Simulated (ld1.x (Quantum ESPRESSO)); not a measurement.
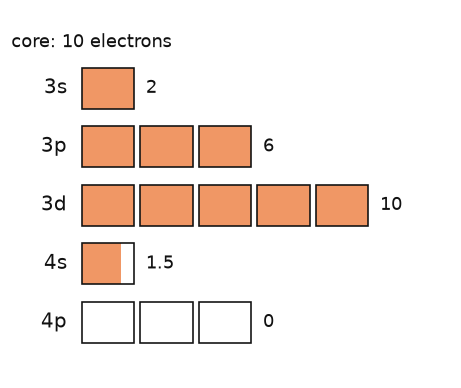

The valence shells of the reference configuration: a box for each of the 2l + 1 orbitals, shaded by the share of the shell that is filled, with the electron count at the right.

Zn: pseudopotential generation (part 1 of 2)

Zinc (Zn, Z = 30), core [Ne], reference valence 3s2 3p6 3d10 4s1.5 4p0 (an ion of charge +0.5), valence charge 20. Computed at this level: PAW potential, revPBE, fully relativistic, made with ld1.x (Quantum ESPRESSO) 7.5.

## Input
```
 &input
   title='Zn', zed=30., rel=2, dft='REVPBE', iswitch=3,
   config='[Ar] 3d10 4s1.5 4p0', rel_dist='average',
   nld=5, rlderiv=1.65, eminld=-12.0, emaxld=5.0, deld=0.04
 /
 &inputp
   pseudotype=3, lpaw=.true., tm=.true., lloc=-2, rcloc=1.45,
   nlcc=.true.,
   which_augfun='BESSEL', rmatch_augfun=0.70,
   file_pseudopw='Zn.UPF', file_wfcaegen='ae.wfc', file_wfcncgen='nc.wfc', file_beta='beta', file_chi='chi', file_wfcusgen='us.wfc'
 /
6
3S  1  0   2.00   0.00  1.00  1.10  0.0
4S  2  0   1.50   0.00  1.00  1.10  0.0
3P  2  1   6.00   0.00  1.40  1.50  0.0
4P  3  1   0.00   0.00  1.40  1.50  0.0
3D  3  2  10.00   0.00  0.95  1.25  0.0
3D  3  2   0.00  -0.75  0.95  1.25  0.0
 &test
   configts(1)='3s2 3p6 3d10 4s1.5 4p0'
 /
```

## Input of the test run
```
 &input
   title='Zn', zed=30., rel=2, dft='REVPBE', iswitch=2,
   config='[Ar] 3d10 4s1.5 4p0', rel_dist='average'
 /
 &test
   file_pseudo='Zn.UPF', nconf=8,
   configts(1)='3s2 3p6 3d10 4s1.5 4p0',
   configts(2)='3s2 3p6 3d10 4s2 4p0',
   configts(3)='3s2 3p6 3d10 4s1 4p0',
   configts(4)='3s2 3p6 3d10 4s0 4p0',
   configts(5)='3s2 3p6 3d10 4s1 4p1',
   configts(6)='3s2 3p6 3d9 4s0 4p0',
   configts(7)='3s2 3p6 3d9 4s2 4p0',
   configts(8)='3s2 3p5 3d10 4s2 4p0'
 /
```

Hardware: 1 CPU thread, shared host.

Launched with:
```bash
ld1.x < Zn.in > Zn.out
```

## The program's output
```
     Program LD1 v.7.5
     --------------------------- All-electron run ----------------------------

     Zn
     dirac relativistic calculation

     atomic number is 30.00
     dft =REVPBE   lsd =0 sic =0 latt =0  beta=0.20 tr2=1.0E-14
     Exchange-correlation= REVPBE
                           (   1   4   4   4   0   0   0)
     mesh =1201 r(mesh) =  99.36527 a.u. xmin = -7.00 dx = 0.01250
     1 Ry =  13.60569312 eV, c = 137.03599908

     n l j   nl                  e(Ry)          e(Ha)          e(eV)
     Spin orbit split results
     1 0 0.5 1S 1( 2.00)      -700.3310      -350.1655     -9528.4890
     2 0 0.5 2S 1( 2.00)       -85.4449       -42.7224     -1162.5368
     2 1 0.5 2P 1( 2.00)       -75.2696       -37.6348     -1024.0946
     2 1 1.5 2P 1( 4.00)       -73.5151       -36.7576     -1000.2244
     3 0 0.5 3S 1( 2.00)        -9.8366        -4.9183      -133.8343
     3 1 0.5 3P 1( 2.00)        -6.6170        -3.3085       -90.0283
     3 1 1.5 3P 1( 4.00)        -6.3922        -3.1961       -86.9700
     3 2 1.5 3D 1( 4.00)        -1.0934        -0.5467       -14.8759
     3 2 2.5 3D 1( 6.00)        -1.0671        -0.5335       -14.5184
     4 0 0.5 4S 1( 1.50)        -0.7150        -0.3575        -9.7282
     4 1 0.5 4P 1( 0.00)        -0.3115        -0.1557        -4.2382
     4 1 1.5 4P 1( 0.00)        -0.3049        -0.1525        -4.1488
     Averaged results
     1 0     1S 1( 2.00)      -700.3310      -350.1655     -9528.4890
     2 0     2S 1( 2.00)       -85.4449       -42.7224     -1162.5368
     2 1     2P 1( 6.00)       -74.0999       -37.0500     -1008.1811
     3 0     3S 1( 2.00)        -9.8366        -4.9183      -133.8343
     3 1     3P 1( 6.00)        -6.4671        -3.2336       -87.9894
     3 2     3D 1(10.00)        -1.0776        -0.5388       -14.6614
     4 0     4S 1( 1.50)        -0.7150        -0.3575        -9.7282
     4 1     4P 1( 0.00)        -0.3071        -0.1536        -4.1786

     final scf error:  6.4E-16 reached in  25 iterations

     Etot =   -3592.192650 Ry,   -1796.096325 Ha,  -48874.270835 eV

     Ekin =    3658.950000 Ry,    1829.475000 Ha,   49782.550848 eV
     Encl =   -8656.178076 Ry,   -4328.089038 Ha, -117773.302526 eV
     Eh   =    1548.304350 Ry,     774.152175 Ha,   21065.753842 eV
     Exc  =    -143.268923 Ry,     -71.634461 Ha,   -1949.272998 eV

     normalization and overlap integrals

     s(1S/1S) =  1.000000  <r> =   0.0503  <r2> =    0.0034  r(max) =   0.0329
     s(2S/2S) =  1.000000  <r> =   0.2259  <r2> =    0.0603  r(max) =   0.1894
     s(2P/2P) =  1.000000  <r> =   0.1959  <r2> =    0.0472  r(max) =   0.1513
     s(2P/2P) =  1.000000  <r> =   0.1993  <r2> =    0.0487  r(max) =   0.1532
     s(3S/3S) =  1.000000  <r> =   0.6810  <r2> =    0.5361  r(max) =   0.5908
     s(3P/3P) =  1.000000  <r> =   0.7062  <r2> =    0.5896  r(max) =   0.5835
     s(3P/3P) =  1.000000  <r> =   0.7170  <r2> =    0.6078  r(max) =   0.5983
     s(3D/3D) =  1.000000  <r> =   0.8993  <r2> =    1.0907  r(max) =   0.5620
     s(3D/3D) =  1.000000  <r> =   0.9074  <r2> =    1.1122  r(max) =   0.5691
     s(4S/4S) =  1.000000  <r> =   2.5207  <r2> =    7.3951  r(max) =   2.0366
     s(4P/4P) =  1.000000  <r> =   3.5612  <r2> =   15.0857  r(max) =   2.7150
     s(4P/4P) =  1.000000  <r> =   3.6155  <r2> =   15.5364  r(max) =   2.7838

     ------------------------ End of All-electron run ------------------------

     --------------------- Generating PAW atomic setup --------------------

      Generating local potential from pseudized AE potential:
      Matching radius rcloc =   1.4500
      Enforcing V''(0)=0 (lloc=-2)

      Local pseudo, rcloc= 1.453 Estimated cut-off energy=    15.23 Ry

      Computing core charge for nlcc:

       r > 0.31 : true rho core
       r < 0.31 : rho core = a sin(br)/r    a=  87.34  b=   8.42

      Integrated core pseudo-charge :   4.46

     Fully relativistic calculation: |psi|^2

     Wfc 3S LC norm =  0.99950219 SC norm =  0.00049767 missing  0.00000014
     Speed at rcutus      1.222 a.u.,  v/c =  0.008920,  (v/c)^2 = -0.00007956

     Wfc 4S LC norm =  0.99995786 SC norm =  0.00003748 missing  0.00000467
     Speed at rcutus      0.641 a.u.,  v/c =  0.004681,  (v/c)^2 =  0.00002191

     Wfc 3P LC norm =  0.99955153 SC norm =  0.00044834 missing  0.00000014
     Speed at rcutus      0.544 a.u.,  v/c =  0.003970,  (v/c)^2 = -0.00001576

     Wfc 3P LC norm =  0.99956221 SC norm =  0.00043732 missing  0.00000048
     Speed at rcutus      0.552 a.u.,  v/c =  0.004026,  (v/c)^2 = -0.00001621

     Wfc 4P LC norm =  0.99997946 SC norm =  0.00001888 missing  0.00000166
     Speed at rcutus      0.523 a.u.,  v/c =  0.003814,  (v/c)^2 =  0.00001455

     Wfc 4P LC norm =  0.99998007 SC norm =  0.00001397 missing  0.00000596
     Speed at rcutus      0.503 a.u.,  v/c =  0.003669,  (v/c)^2 =  0.00001346

     Wfc 3D LC norm =  0.99970349 SC norm =  0.00029648 missing  0.00000003
     Speed at rcutus      1.085 a.u.,  v/c =  0.007917,  (v/c)^2 =  0.00006269

     Wfc 3D LC norm =  0.99970695 SC norm =  0.00028886 missing  0.00000418
     Speed at rcutus      1.095 a.u.,  v/c =  0.007992,  (v/c)^2 =  0.00006387
      Wfc-us  3S rcutus= 1.104  Estimated cut-off energy=    44.16 Ry
      Wfc-us  4S rcutus= 1.104  Estimated cut-off energy=    89.59 Ry
      Wfc-us  3P rcutus= 1.490  Estimated cut-off energy=    39.38 Ry
      Wfc-us  3P rcutus= 1.490  Estimated cut-off energy=    39.27 Ry
      Wfc-us  4P rcutus= 1.490  Estimated cut-off energy=    74.70 Ry
      Wfc-us  4P rcutus= 1.490  Estimated cut-off energy=    74.54 Ry
      Wfc-us  3D rcutus= 1.251  Estimated cut-off energy=    74.30 Ry
      Wfc-us  3D rcutus= 1.251  Estimated cut-off energy=    74.25 Ry
      Wfc-us  3D rcutus= 1.251  Estimated cut-off energy=    77.12 Ry
      Wfc-us  3D rcutus= 1.251  Estimated cut-off energy=    76.78 Ry

     Required augmentation: BESSEL   radius:    0.700000
     Suggested rho cutoff for augmentation: 200.42 Ry

     Estimated PAW energy = -549.979413 Ryd

     The PAW screened D coefficients
    -7.81331    -1.62361     0.00000     0.00000     0.00000     0.00000
     0.00000     0.00000     0.00000     0.00000
    -1.62361    -0.88739     0.00000     0.00000     0.00000     0.00000
     0.00000     0.00000     0.00000     0.00000
     0.00000     0.00000    -7.07910     0.00000    -1.29202     0.00000
     0.00000     0.00000     0.00000     0.00000
     0.00000     0.00000     0.00000    -6.85470     0.00000    -1.26142
     0.00000     0.00000     0.00000     0.00000
     0.00000     0.00000    -1.29202     0.00000    -2.50003     0.00000
     0.00000     0.00000     0.00000     0.00000
     0.00000     0.00000     0.00000    -1.26142     0.00000    -2.28571
     0.00000     0.00000     0.00000     0.00000
     0.00000     0.00000     0.00000     0.00000     0.00000     0.00000
    -3.96769     0.00000    -2.20119     0.00000
     0.00000     0.00000     0.00000     0.00000     0.00000     0.00000
     0.00000    -3.93624     0.00000    -2.19084
     0.00000     0.00000     0.00000     0.00000     0.00000     0.00000
    -2.20119     0.00000    -1.21978     0.00000
     0.00000     0.00000     0.00000     0.00000     0.00000     0.00000
     0.00000    -2.19084     0.00000    -1.21818

     The PAW descreened D coefficients (US)
    -7.02336    -2.48671     0.00000     0.00000     0.00000     0.00000
     0.00000     0.00000     0.00000     0.00000
    -2.48671    -1.38922     0.00000     0.00000     0.00000     0.00000
     0.00000     0.00000     0.00000     0.00000
     0.00000     0.00000     6.16838     0.00000    -3.87391     0.00000
     0.00000     0.00000     0.00000     0.00000
     0.00000     0.00000     0.00000     6.06548     0.00000    -3.73215
     0.00000     0.00000     0.00000     0.00000
     0.00000     0.00000    -3.87391     0.00000    -5.57372     0.00000
     0.00000     0.00000     0.00000     0.00000
     0.00000     0.00000     0.00000    -3.73215     0.00000    -5.13438
     0.00000     0.00000     0.00000     0.00000
     0.00000     0.00000     0.00000     0.00000     0.00000     0.00000
     3.90661     0.00000     2.34139     0.00000
     0.00000     0.00000     0.00000     0.00000     0.00000     0.00000
     0.00000     3.84343     0.00000     2.29888
     0.00000     0.00000     0.00000     0.00000     0.00000     0.00000
     2.34139     0.00000     1.40050     0.00000
     0.00000     0.00000     0.00000     0.00000     0.00000     0.00000
     0.00000     2.29888     0.00000     1.37255

     ------------------- End of pseudopotential generation -------------------

     --------------------------- All-electron run ----------------------------

     Zn
     dirac relativistic calculation

     atomic number is 30.00
     dft = SLA  PW   REVX PBC   lsd =0 sic =0 latt =0  beta=0.20 tr2=1.0E-14
     Exchange-correlation=  SLA  PW   REVX PBC
                           (   1   4   4   4   0   0   0)
     mesh =1201 r(mesh) =  99.36527 a.u. xmin = -7.00 dx = 0.01250
     1 Ry =  13.60569312 eV, c = 137.03599908

     n l j   nl                  e(Ry)          e(Ha)          e(eV)
     Spin orbit split results
     1 0 0.5 1S 1( 2.00)      -700.3310      -350.1655     -9528.4890
     2 0 0.5 2S 1( 2.00)       -85.4449       -42.7224     -1162.5368
     2 1 0.5 2P 1( 2.00)       -75.2696       -37.6348     -1024.0946
     2 1 1.5 2P 1( 4.00)       -73.5151       -36.7576     -1000.2244
     3 0 0.5 3S 1( 2.00)        -9.8366        -4.9183      -133.8343
     3 1 0.5 3P 1( 2.00)        -6.6170        -3.3085       -90.0283
     3 1 1.5 3P 1( 4.00)        -6.3922        -3.1961       -86.9700
     3 2 1.5 3D 1( 4.00)        -1.0934        -0.5467       -14.8759
     3 2 2.5 3D 1( 6.00)        -1.0671        -0.5335       -14.5184
     4 0 0.5 4S 1( 1.50)        -0.7150        -0.3575        -9.7282
     4 1 0.5 4P 1( 0.00)        -0.3115        -0.1557        -4.2382
     4 1 1.5 4P 1( 0.00)        -0.3049        -0.1525        -4.1488
     Averaged results
     1 0     1S 1( 2.00)      -700.3310      -350.1655     -9528.4890
     2 0     2S 1( 2.00)       -85.4449       -42.7224     -1162.5368
     2 1     2P 1( 6.00)       -74.0999       -37.0500     -1008.1811
     3 0     3S 1( 2.00)        -9.8366        -4.9183      -133.8343
     3 1     3P 1( 6.00)        -6.4671        -3.2336       -87.9894
     3 2     3D 1(10.00)        -1.0776        -0.5388       -14.6614
     4 0     4S 1( 1.50)        -0.7150        -0.3575        -9.7282
     4 1     4P 1( 0.00)        -0.3071        -0.1536        -4.1786

     final scf error:  6.4E-16 reached in  25 iterations

     Etot =   -3592.192650 Ry,   -1796.096325 Ha,  -48874.270835 eV

     Ekin =    3658.950000 Ry,    1829.475000 Ha,   49782.550848 eV
     Encl =   -8656.178076 Ry,   -4328.089038 Ha, -117773.302526 eV
     Eh   =    1548.304350 Ry,     774.152175 Ha,   21065.753842 eV
     Exc  =    -143.268923 Ry,     -71.634461 Ha,   -1949.272998 eV

     normalization and overlap integrals

     s(1S/1S) =  1.000000  <r> =   0.0503  <r2> =    0.0034  r(max) =   0.0329
     s(2S/2S) =  1.000000  <r> =   0.2259  <r2> =    0.0603  r(max) =   0.1894
     s(2P/2P) =  1.000000  <r> =   0.1959  <r2> =    0.0472  r(max) =   0.1513
     s(2P/2P) =  1.000000  <r> =   0.1993  <r2> =    0.0487  r(max) =   0.1532
     s(3S/3S) =  1.000000  <r> =   0.6810  <r2> =    0.5361  r(max) =   0.5908
     s(3P/3P) =  1.000000  <r> =   0.7062  <r2> =    0.5896  r(max) =   0.5835
     s(3P/3P) =  1.000000  <r> =   0.7170  <r2> =    0.6078  r(max) =   0.5983
     s(3D/3D) =  1.000000  <r> =   0.8993  <r2> =    1.0907  r(max) =   0.5620
     s(3D/3D) =  1.000000  <r> =   0.9074  <r2> =    1.1122  r(max) =   0.5691
     s(4S/4S) =  1.000000  <r> =   2.5207  <r2> =    7.3951  r(max) =   2.0366
     s(4P/4P) =  1.000000  <r> =   3.5612  <r2> =   15.0857  r(max) =   2.7150
     s(4P/4P) =  1.000000  <r> =   3.6155  <r2> =   15.5364  r(max) =   2.7838

     ------------------------ End of All-electron run ------------------------

     Computing logarithmic derivative in   1.65711
     Computing logarithmic derivative in   1.65711
     Computing the partial wave expansion
     R is outside the sphere for l=    0 j= 0.50
     R is outside the sphere for l=    0 j= 0.50
     R is outside the sphere for l=    1 j= 0.50
     R is outside the sphere for l=    1 j= 0.50
     R is outside the sphere for l=    1 j= 1.50
     R is outside the sphere for l=    1 j= 1.50
     R is outside the sphere for l=    2 j= 1.50
     R is outside the sphere for l=    2 j= 1.50
     R is outside the sphere for l=    2 j= 2.50
     R is outside the sphere for l=    2 j= 2.50

     ---------------------- Testing the pseudopotential ----------------------

     Zn
     dirac relativistic calculation

     atomic number is 30.00   valence charge is 20.00
     dft = SLA  PW   REVX PBC   lsd =0 sic =0 latt =0  beta=0.20 tr2=1.0E-14
     mesh =1201 r(mesh) =  99.36527 xmin = -7.00 dx = 0.01250

     n l  j  nl             e AE (Ry)       e PS (Ry)    De AE-PS (Ry)
     1 0 0.5 3S   1( 2.00)       -9.83664       -9.83665        0.00001
     2 1 0.5 3P   1( 2.00)       -6.61695       -6.61694       -0.00001
     2 1 1.5 3P   1( 4.00)       -6.39218       -6.39216       -0.00001
     3 2 1.5 3D   1( 4.00)       -1.09336       -1.09335       -0.00001
     3 2 2.5 3D   1( 6.00)       -1.06708       -1.06708       -0.00000
     2 0 0.5 4S   1( 1.50)       -0.71501       -0.71501        0.00000
     3 1 0.5 4P   1( 0.00)       -0.31150       -0.31150       -0.00000
     3 1 1.5 4P   1( 0.00)       -0.30493       -0.30494        0.00000

     eps = 5.3E-16  iter =  6

     Etot =   -3592.192650 Ry,   -1796.096325 Ha,  -48874.270835 eV
     Etotps =  -549.979218 Ry,    -274.989609 Ha,   -7482.848461 eV

     Ekin =     503.696272 Ry,     251.848136 Ha,    6853.136910 eV
     Encl =   -1306.456633 Ry,    -653.228316 Ha,  -17775.248025 eV
     Ehrt =     396.050153 Ry,     198.025077 Ha,    5388.536845 eV
     Ecxc =    -143.269010 Ry,     -71.634505 Ha,   -1949.274190 eV
     (Ecc =     -20.374896 Ry,     -10.187448 Ha,    -277.214585 eV)

     ---------------------- End of pseudopotential test ----------------------
```

## Output of the test run (extracts)
```
     ---------------------- Testing the pseudopotential ----------------------

     Zn
     dirac relativistic calculation

     atomic number is 30.00   valence charge is 20.00
     dft =SLA  PW   REVX PBC   lsd =0 sic =0 latt =0  beta=0.20 tr2=1.0E-14
     mesh =1201 r(mesh) =  99.36527 xmin = -7.00 dx = 0.01250

     n l  j  nl             e AE (Ry)       e PS (Ry)    De AE-PS (Ry)
     1 0 0.5 3S   1( 2.00)       -9.83664       -9.83665        0.00001
     2 1 0.5 3P   1( 2.00)       -6.61695       -6.61694       -0.00001
     2 1 1.5 3P   1( 4.00)       -6.39218       -6.39216       -0.00001
     3 2 1.5 3D   1( 4.00)       -1.09336       -1.09335       -0.00001
     3 2 2.5 3D   1( 6.00)       -1.06708       -1.06708       -0.00000
     2 0 0.5 4S   1( 1.50)       -0.71501       -0.71501        0.00000
     3 1 0.5 4P   1( 0.00)       -0.31150       -0.31150       -0.00000
     3 1 1.5 4P   1( 0.00)       -0.30493       -0.30494        0.00000

     eps = 4.2E-16  iter =  6

     Etot =   -3592.192647 Ry,   -1796.096324 Ha,  -48874.270798 eV
     Etotps =  -549.979218 Ry,    -274.989609 Ha,   -7482.848461 eV

     Ekin =     503.696272 Ry,     251.848136 Ha,    6853.136909 eV
     Encl =   -1306.456633 Ry,    -653.228316 Ha,  -17775.248025 eV
     Ehrt =     396.050153 Ry,     198.025077 Ha,    5388.536845 eV
     Ecxc =    -143.269010 Ry,     -71.634505 Ha,   -1949.274190 eV
     (Ecc =     -20.374896 Ry,     -10.187448 Ha,    -277.214585 eV)

     ---------------------- End of pseudopotential test ----------------------

     ---------------------- Testing the pseudopotential ----------------------

     Zn
     dirac relativistic calculation

     atomic number is 30.00   valence charge is 20.00
     dft =SLA  PW   REVX PBC   lsd =0 sic =0 latt =0  beta=0.20 tr2=1.0E-14
     mesh =1201 r(mesh) =  99.36527 xmin = -7.00 dx = 0.01250

     n l  j  nl             e AE (Ry)       e PS (Ry)    De AE-PS (Ry)
     1 0 0.5 3S   1( 2.00)       -9.49857       -9.49864        0.00006
     2 1 0.5 3P   1( 2.00)       -6.27844       -6.27836       -0.00007
     2 1 1.5 3P   1( 4.00)       -6.05347       -6.05340       -0.00007
     3 2 1.5 3D   1( 4.00)       -0.75635       -0.75633       -0.00002
     3 2 2.5 3D   1( 6.00)       -0.73016       -0.73015       -0.00001
     2 0 0.5 4S   1( 2.00)       -0.43340       -0.43341        0.00000
     3 1 0.5 4P   1( 0.00)       -0.08278       -0.08280        0.00002
     3 1 1.5 4P   1( 0.00)       -0.07867       -0.07869        0.00002

     eps = 7.8E-15  iter = 12

     Etot =   -3592.478778 Ry,   -1796.239389 Ha,  -48878.163799 eV
     Etotps =  -550.265346 Ry,    -275.132673 Ha,   -7486.741439 eV
     dEtot_ae =      -0.286130 Ry
     dEtot_ps =      -0.286129 Ry,   Delta E=      -0.000002 Ry

     Ekin =     503.982717 Ry,     251.991359 Ha,    6857.034187 eV
     Encl =   -1313.464106 Ry,    -656.732053 Ha,  -17870.589548 eV
     Ehrt =     402.683239 Ry,     201.341620 Ha,    5478.784577 eV
     Ecxc =    -143.467197 Ry,     -71.733598 Ha,   -1951.970655 eV
     (Ecc =     -20.374896 Ry,     -10.187448 Ha,    -277.214585 eV)

     ---------------------- End of pseudopotential test ----------------------

     ---------------------- Testing the pseudopotential ----------------------

     Zn
     dirac relativistic calculation

     atomic number is 30.00   valence charge is 20.00
     dft =SLA  PW   REVX PBC   lsd =0 sic =0 latt =0  beta=0.20 tr2=1.0E-14
     mesh =1201 r(mesh) =  99.36527 xmin = -7.00 dx = 0.01250

     n l  j  nl             e AE (Ry)       e PS (Ry)    De AE-PS (Ry)
     1 0 0.5 3S   1( 2.00)      -10.20653      -10.20648       -0.00006
     2 1 0.5 3P   1( 2.00)       -6.98730       -6.98736        0.00006
     2 1 1.5 3P   1( 4.00)       -6.76273       -6.76279        0.00006
     3 2 1.5 3D   1( 4.00)       -1.46108       -1.46109        0.00000
     3 2 2.5 3D   1( 6.00)       -1.43470       -1.43471        0.00001
     2 0 0.5 4S   1( 1.00)       -1.01767       -1.01766       -0.00001
     3 1 0.5 4P   1( 0.00)       -0.57032       -0.57025       -0.00007
     3 1 1.5 4P   1( 0.00)       -0.56155       -0.56149       -0.00006

     eps = 3.1E-15  iter = 12

     Etot =   -3591.760275 Ry,   -1795.880137 Ha,  -48868.388069 eV
     Etotps =  -549.546844 Ry,    -274.773422 Ha,   -7476.965716 eV
     dEtot_ae =       0.432373 Ry
     dEtot_ps =       0.432374 Ry,   Delta E=      -0.000001 Ry

     Ekin =     503.256415 Ry,     251.628208 Ha,    6847.152350 eV
     Encl =   -1298.710239 Ry,    -649.355119 Ha,  -17669.852967 eV
     Ehrt =     388.966583 Ry,     194.483292 Ha,    5292.159970 eV
     Ecxc =    -143.059604 Ry,     -71.529802 Ha,   -1946.425069 eV
     (Ecc =     -20.374896 Ry,     -10.187448 Ha,    -277.214585 eV)

     ---------------------- End of pseudopotential test ----------------------
```

(Continued in part 2.) Outcome of the run: generated.

The calculation behind this needed 4.1 s of wall time on one thread (processor not recorded).
